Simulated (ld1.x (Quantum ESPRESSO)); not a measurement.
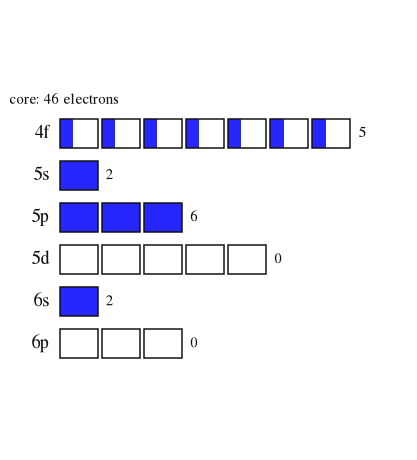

Fig. 1: The valence shells of the reference configuration: a box for each of the 2l + 1 orbitals, shaded by the share of the shell that is filled, with the electron count at the right.

# Pm: pseudopotential generation (part 1 of 2)

- system: promethium (Pm, Z = 61), core [Kr] 4d10, reference valence 4f5 5s2 5p6 5d0 6s2 6p0, valence charge 15.
- method: ultrasoft potential, PBE, scalar-relativistic, made with ld1.x (Quantum ESPRESSO) 7.5

**Log**
```
     Program LD1 v.7.5
     --------------------------- All-electron run ----------------------------

     Pm
     scalar relativistic calculation

     atomic number is 61.00
     dft =PBE   lsd =0 sic =0 latt =0  beta=0.20 tr2=1.0E-14
     Exchange-correlation= PBE
                           (   1   4   3   4   0   0   0)
     mesh =1259 r(mesh) = 100.89962 a.u. xmin = -7.00 dx = 0.01250
     1 Ry =  13.60569312 eV, c = 137.03599908

     n l     nl                  e(Ry)          e(Ha)          e(eV)
     1 0     1S 1( 2.00)     -3309.2406     -1654.6203    -45024.5119
     2 0     2S 1( 2.00)      -538.0379      -269.0189     -7320.3782
     2 1     2P 1( 6.00)      -480.4554      -240.2277     -6536.9290
     3 0     3S 1( 2.00)      -117.3281       -58.6640     -1596.3299
     3 1     3P 1( 6.00)       -99.2502       -49.6251     -1350.3677
     4 0     4S 1( 2.00)       -23.3280       -11.6640      -317.3940
     4 1     4P 1( 6.00)       -17.3969        -8.6985      -236.6970
     3 2     3D 1(10.00)       -74.4846       -37.2423     -1013.4152
     5 0     5S 1( 2.00)        -3.0775        -1.5388       -41.8717
     5 1     5P 1( 6.00)        -1.6663        -0.8331       -22.6710
     4 2     4D 1(10.00)        -9.0225        -4.5113      -122.7576
     4 3     4F 1( 5.00)        -0.1582        -0.0791        -2.1523
     5 2     5D 1( 0.00)        -0.1325        -0.0662        -1.8027
     6 0     6S 1( 2.00)        -0.2603        -0.1302        -3.5419
     6 1     6P 1( 0.00)        -0.0897        -0.0448        -1.2198

     final scf error:  5.3E-15 reached in  32 iterations

     Etot =  -20041.139296 Ry,  -10020.569648 Ha, -272673.591103 eV

     Ekin =   21377.325812 Ry,   10688.662906 Ha,  290853.334783 eV
     Encl =  -48731.525912 Ry,  -24365.762956 Ha, -663026.186974 eV
     Eh   =    7770.315099 Ry,    3885.157549 Ha,  105720.522701 eV
     Exc  =    -457.254295 Ry,    -228.627147 Ha,   -6221.261614 eV

     normalization and overlap integrals

     s(1S/1S) =  1.000000  <r> =   0.0232  <r2> =    0.0007  r(max) =   0.0148
     s(2S/2S) =  1.000000  <r> =   0.0990  <r2> =    0.0116  r(max) =   0.0843
     s(2P/2P) =  1.000000  <r> =   0.0871  <r2> =    0.0093  r(max) =   0.0673
     s(3S/3S) =  1.000000  <r> =   0.2605  <r2> =    0.0775  r(max) =   0.2379
     s(3P/3P) =  1.000000  <r> =   0.2588  <r2> =    0.0776  r(max) =   0.2350
     s(4S/4S) =  1.000000  <r> =   0.5929  <r2> =    0.3966  r(max) =   0.5497
     s(4P/4P) =  1.000000  <r> =   0.6278  <r2> =    0.4481  r(max) =   0.5779
     s(3D/3D) =  1.000000  <r> =   0.2362  <r2> =    0.0657  r(max) =   0.1924
     s(5S/5S) =  1.000000  <r> =   1.4405  <r2> =    2.3351  r(max) =   1.2861
     s(5P/5P) =  1.000000  <r> =   1.6938  <r2> =    3.2647  r(max) =   1.4574
     s(4D/4D) =  1.000000  <r> =   0.6882  <r2> =    0.5498  r(max) =   0.6000
     s(4F/4F) =  1.000000  <r> =   1.0687  <r2> =    1.6306  r(max) =   0.6387
     s(5D/5D) =  1.000000  <r> =   3.3295  <r2> =   13.9176  r(max) =   2.2015
     s(6S/6S) =  1.000000  <r> =   4.3769  <r2> =   21.7639  r(max) =   3.7215
     s(6P/6P) =  1.000000  <r> =   6.1009  <r2> =   42.8032  r(max) =   5.0235

     ------------------------ End of All-electron run ------------------------

     --------------------- Generating US pseudopotential ---------------------

      Generating local potential from pseudized AE potential:
      Matching radius rcloc =   1.4000

      Local pseudo, rcloc= 1.404 Estimated cut-off energy=    12.57 Ry

      Computing core charge for nlcc:

       r > 1.76 : true rho core
       r < 1.76 : rho core = a sin(br)/r    a=   0.26  b=   1.63

      Integrated core pseudo-charge :   0.32
      Wfc-us  5S rcutus= 2.373  Estimated cut-off energy=     9.87 Ry
      Wfc-us  6S rcutus= 2.373  Estimated cut-off energy=    19.91 Ry
      Wfc-us  5P rcutus= 3.284  Estimated cut-off energy=     8.18 Ry
      Wfc-us  6P rcutus= 3.284  Estimated cut-off energy=    15.36 Ry
      Wfc-us  5D rcutus= 3.912  Estimated cut-off energy=     7.52 Ry
      Wfc-us  5D rcutus= 3.912  Estimated cut-off energy=    14.13 Ry
      Wfc-us  4F rcutus= 1.848  Estimated cut-off energy=    46.66 Ry
      Wfc-us  4F rcutus= 1.848  Estimated cut-off energy=    45.80 Ry

     Q pseudized with Bessel functions
     Expected ecutrho=     356.8772 due to l1=  3   l2=  3

     ------------------- End of pseudopotential generation -------------------

     --------------------------- All-electron run ----------------------------

     Pm
     scalar relativistic calculation

     atomic number is 61.00
     dft =PBE   lsd =0 sic =0 latt =0  beta=0.20 tr2=1.0E-14
     Exchange-correlation= PBE
                           (   1   4   3   4   0   0   0)
     mesh =1259 r(mesh) = 100.89962 a.u. xmin = -7.00 dx = 0.01250
     1 Ry =  13.60569312 eV, c = 137.03599908

     n l     nl                  e(Ry)          e(Ha)          e(eV)
     1 0     1S 1( 2.00)     -3309.2406     -1654.6203    -45024.5119
     2 0     2S 1( 2.00)      -538.0379      -269.0189     -7320.3782
     2 1     2P 1( 6.00)      -480.4554      -240.2277     -6536.9290
     3 0     3S 1( 2.00)      -117.3281       -58.6640     -1596.3299
     3 1     3P 1( 6.00)       -99.2502       -49.6251     -1350.3677
     4 0     4S 1( 2.00)       -23.3280       -11.6640      -317.3940
     4 1     4P 1( 6.00)       -17.3969        -8.6985      -236.6970
     3 2     3D 1(10.00)       -74.4846       -37.2423     -1013.4152
     5 0     5S 1( 2.00)        -3.0775        -1.5388       -41.8717
     5 1     5P 1( 6.00)        -1.6663        -0.8331       -22.6710
     4 2     4D 1(10.00)        -9.0225        -4.5113      -122.7576
     4 3     4F 1( 5.00)        -0.1582        -0.0791        -2.1523
     5 2     5D 1( 0.00)        -0.1325        -0.0662        -1.8027
     6 0     6S 1( 2.00)        -0.2603        -0.1302        -3.5419
     6 1     6P 1( 0.00)        -0.0897        -0.0448        -1.2198

     final scf error:  5.3E-15 reached in  32 iterations

     Etot =  -20041.139296 Ry,  -10020.569648 Ha, -272673.591103 eV

     Ekin =   21377.325812 Ry,   10688.662906 Ha,  290853.334783 eV
     Encl =  -48731.525912 Ry,  -24365.762956 Ha, -663026.186974 eV
     Eh   =    7770.315099 Ry,    3885.157549 Ha,  105720.522701 eV
     Exc  =    -457.254295 Ry,    -228.627147 Ha,   -6221.261614 eV

     normalization and overlap integrals

     s(1S/1S) =  1.000000  <r> =   0.0232  <r2> =    0.0007  r(max) =   0.0148
     s(2S/2S) =  1.000000  <r> =   0.0990  <r2> =    0.0116  r(max) =   0.0843
     s(2P/2P) =  1.000000  <r> =   0.0871  <r2> =    0.0093  r(max) =   0.0673
     s(3S/3S) =  1.000000  <r> =   0.2605  <r2> =    0.0775  r(max) =   0.2379
     s(3P/3P) =  1.000000  <r> =   0.2588  <r2> =    0.0776  r(max) =   0.2350
     s(4S/4S) =  1.000000  <r> =   0.5929  <r2> =    0.3966  r(max) =   0.5497
     s(4P/4P) =  1.000000  <r> =   0.6278  <r2> =    0.4481  r(max) =   0.5779
     s(3D/3D) =  1.000000  <r> =   0.2362  <r2> =    0.0657  r(max) =   0.1924
     s(5S/5S) =  1.000000  <r> =   1.4405  <r2> =    2.3351  r(max) =   1.2861
     s(5P/5P) =  1.000000  <r> =   1.6938  <r2> =    3.2647  r(max) =   1.4574
     s(4D/4D) =  1.000000  <r> =   0.6882  <r2> =    0.5498  r(max) =   0.6000
     s(4F/4F) =  1.000000  <r> =   1.0687  <r2> =    1.6306  r(max) =   0.6387
     s(5D/5D) =  1.000000  <r> =   3.3295  <r2> =   13.9176  r(max) =   2.2015
     s(6S/6S) =  1.000000  <r> =   4.3769  <r2> =   21.7639  r(max) =   3.7215
     s(6P/6P) =  1.000000  <r> =   6.1009  <r2> =   42.8032  r(max) =   5.0235

     ------------------------ End of All-electron run ------------------------

     Computing logarithmic derivative in   4.29691
     Computing logarithmic derivative in   4.29691
     Computing the partial wave expansion
     R is outside the sphere for l=    0 j= 0.00
     R is outside the sphere for l=    0 j= 0.00
     R is outside the sphere for l=    1 j= 0.00
     R is outside the sphere for l=    1 j= 0.00
     R is outside the sphere for l=    2 j= 0.00
     R is outside the sphere for l=    2 j= 0.00
     R is outside the sphere for l=    3 j= 0.00
     R is outside the sphere for l=    3 j= 0.00

     ---------------------- Testing the pseudopotential ----------------------

     Pm
     scalar relativistic calculation

     atomic number is 61.00   valence charge is 15.00
     dft =PBE   lsd =0 sic =0 latt =0  beta=0.20 tr2=1.0E-14
     mesh =1259 r(mesh) = 100.89962 xmin = -7.00 dx = 0.01250

     n l     nl             e AE (Ry)        e PS (Ry)    De AE-PS (Ry)
     4 3     4F   1( 5.00)       -0.15819       -0.15814       -0.00004
     1 0     5S   1( 2.00)       -3.07751       -3.07750       -0.00001
     2 1     5P   1( 6.00)       -1.66629       -1.66627       -0.00001
     3 2     5D   1( 0.00)       -0.13249       -0.13247       -0.00003
     2 0     6S   1( 2.00)       -0.26032       -0.26032       -0.00000
     3 1     6P   1( 0.00)       -0.08965       -0.08965       -0.00000

     eps = 6.4E-15  iter =  7

     Etot =  -20041.139296 Ry,  -10020.569648 Ha, -272673.591103 eV
     Etotps =  -134.571206 Ry,     -67.285603 Ha,   -1830.934526 eV

     Ekin =      23.677494 Ry,      11.838747 Ha,     322.148714 eV
     Encl =    -333.881412 Ry,    -166.940706 Ha,   -4542.688036 eV
     Ehrt =     121.448378 Ry,      60.724189 Ha,    1652.389368 eV
     Ecxc =     -16.151109 Ry,      -8.075554 Ha,    -219.747030 eV
     (Ecc =      -0.148065 Ry,      -0.074032 Ha,      -2.014523 eV)
     Epseu=      70.335443 Ry,      35.167722 Ha,     956.962458 eV

     ---------------------- End of pseudopotential test ----------------------
```

**Output of the test run (extracts)**
```
     ---------------------- Testing the pseudopotential ----------------------

     Pm
     scalar relativistic calculation

     atomic number is 61.00   valence charge is 15.00
     dft =PBE   lsd =0 sic =0 latt =0  beta=0.20 tr2=1.0E-14
     mesh =1259 r(mesh) = 100.89962 xmin = -7.00 dx = 0.01250

     n l     nl             e AE (Ry)        e PS (Ry)    De AE-PS (Ry)
     4 3     4F   1( 5.00)       -0.15819       -0.15814       -0.00004
     1 0     5S   1( 2.00)       -3.07751       -3.07750       -0.00001
     2 1     5P   1( 6.00)       -1.66629       -1.66627       -0.00001
     3 2     5D   1( 0.00)       -0.13249       -0.13247       -0.00003
     2 0     6S   1( 2.00)       -0.26032       -0.26032       -0.00000
     3 1     6P   1( 0.00)       -0.08965       -0.08965       -0.00000

     eps = 6.4E-15  iter =  7

     Etot =  -20041.139296 Ry,  -10020.569648 Ha, -272673.591103 eV
     Etotps =  -134.571206 Ry,     -67.285603 Ha,   -1830.934526 eV

     Ekin =      23.677494 Ry,      11.838747 Ha,     322.148714 eV
     Encl =    -333.881412 Ry,    -166.940706 Ha,   -4542.688036 eV
     Ehrt =     121.448378 Ry,      60.724189 Ha,    1652.389368 eV
     Ecxc =     -16.151109 Ry,      -8.075554 Ha,    -219.747030 eV
     (Ecc =      -0.148065 Ry,      -0.074032 Ha,      -2.014523 eV)
     Epseu=      70.335443 Ry,      35.167722 Ha,     956.962458 eV

     ---------------------- End of pseudopotential test ----------------------

     ---------------------- Testing the pseudopotential ----------------------

     Pm
     scalar relativistic calculation

     atomic number is 61.00   valence charge is 15.00
     dft =PBE   lsd =0 sic =0 latt =0  beta=0.20 tr2=1.0E-14
     mesh =1259 r(mesh) = 100.89962 xmin = -7.00 dx = 0.01250

     n l     nl             e AE (Ry)        e PS (Ry)    De AE-PS (Ry)
     4 3     4F   1( 5.00)       -0.59916       -0.60052        0.00136
     1 0     5S   1( 2.00)       -3.52342       -3.52571        0.00228
     2 1     5P   1( 6.00)       -2.11112       -2.11305        0.00193
     3 2     5D   1( 0.00)       -0.53395       -0.56568        0.03172  !
     2 0     6S   1( 1.00)       -0.61079       -0.61094        0.00015
     3 1     6P   1( 0.00)       -0.38764       -0.39092        0.00328

     eps = 5.8E-15  iter = 10

     Etot =  -20040.707645 Ry,  -10020.353822 Ha, -272667.718180 eV
     Etotps =  -134.139350 Ry,     -67.069675 Ha,   -1825.058836 eV
     dEtot_ae =       0.431652 Ry
     dEtot_ps =       0.431855 Ry,   Delta E=      -0.000203 Ry

     Ekin =      23.136776 Ry,      11.568388 Ha,     314.791873 eV
     Encl =    -327.286202 Ry,    -163.643101 Ha,   -4452.955624 eV
     Ehrt =     115.051481 Ry,      57.525741 Ha,    1565.355145 eV
     Ecxc =     -15.875788 Ry,      -7.937894 Ha,    -216.001099 eV
     (Ecc =      -0.148065 Ry,      -0.074032 Ha,      -2.014523 eV)
     Epseu=      70.834382 Ry,      35.417191 Ha,     963.750869 eV

     ---------------------- End of pseudopotential test ----------------------

     ---------------------- Testing the pseudopotential ----------------------

     Pm
     scalar relativistic calculation

     atomic number is 61.00   valence charge is 15.00
     dft =PBE   lsd =0 sic =0 latt =0  beta=0.20 tr2=1.0E-14
     mesh =1259 r(mesh) = 100.89962 xmin = -7.00 dx = 0.01250

     n l     nl             e AE (Ry)        e PS (Ry)    De AE-PS (Ry)
     4 3     4F   1( 5.00)       -1.11651       -1.12897        0.01246  !
     1 0     5S   1( 2.00)       -4.04600       -4.05765        0.01165  !
     2 1     5P   1( 6.00)       -2.62929       -2.63884        0.00955  !
     3 2     5D   1( 0.00)       -0.99993       -1.08999        0.09006  !
     2 0     6S   1( 0.00)       -0.99884       -1.00038        0.00154
     3 1     6P   1( 0.00)       -0.71435       -0.74331        0.02896  !

     eps = 1.8E-15  iter =  9

     Etot =  -20039.903542 Ry,  -10019.951771 Ha, -272656.777802 eV
     Etotps =  -133.334279 Ry,     -66.667139 Ha,   -1814.105281 eV
     dEtot_ae =       1.235755 Ry
     dEtot_ps =       1.236927 Ry,   Delta E=      -0.001172 Ry

     Ekin =      21.813986 Ry,      10.906993 Ha,     296.794398 eV
     Encl =    -319.347822 Ry,    -159.673911 Ha,   -4344.948460 eV
     Ehrt =     107.912032 Ry,      53.956016 Ha,    1468.217993 eV
     Ecxc =     -15.572068 Ry,      -7.786034 Ha,    -211.868785 eV
     (Ecc =      -0.148065 Ry,      -0.074032 Ha,      -2.014523 eV)
     Epseu=      71.859593 Ry,      35.929797 Ha,     977.699575 eV

     ---------------------- End of pseudopotential test ----------------------
```

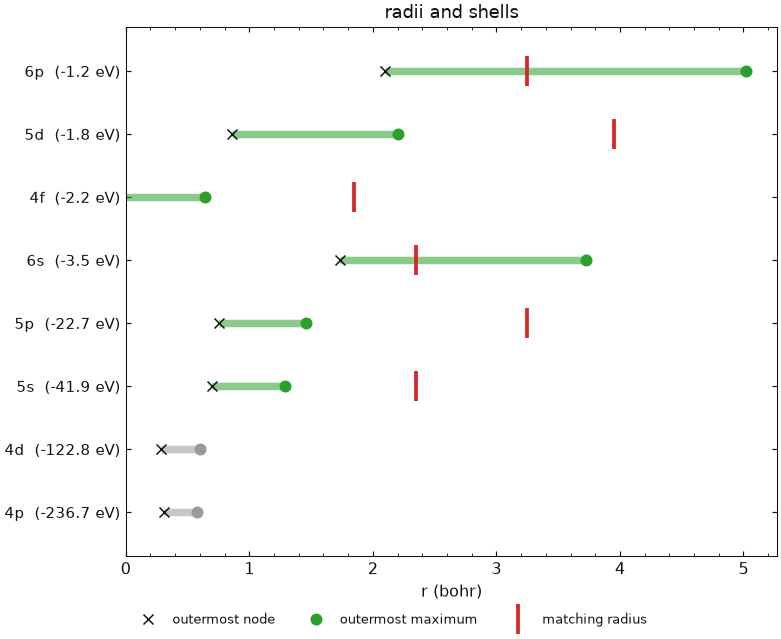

Fig. 2: Outer shells of the all-electron reference atom: each bar runs from the outermost node (or the nucleus) to the outermost maximum of u(r); the tick is the radius chosen for the pseudo-wave. Shells without a tick have no pseudo-wave of their own. Levels, nodes and maxima are from ld1.x, scalar-relativistic.

- Radii against the shells: 5s: 2.35 bohr, outside the maximum; 5p: 3.25 bohr, outside the maximum; 6s: 2.35 bohr, between node and maximum; 4f: 1.85 bohr, outside the maximum; 5d: 3.95 bohr, outside the maximum; 6p: 3.25 bohr, between node and maximum.

(Continued in part 2.) Outcome of the run: generated, but the overlap operator is not positive, so unusable.

Cost: the calculation behind this took 1.9 s (wall time) on one thread (processor not recorded).
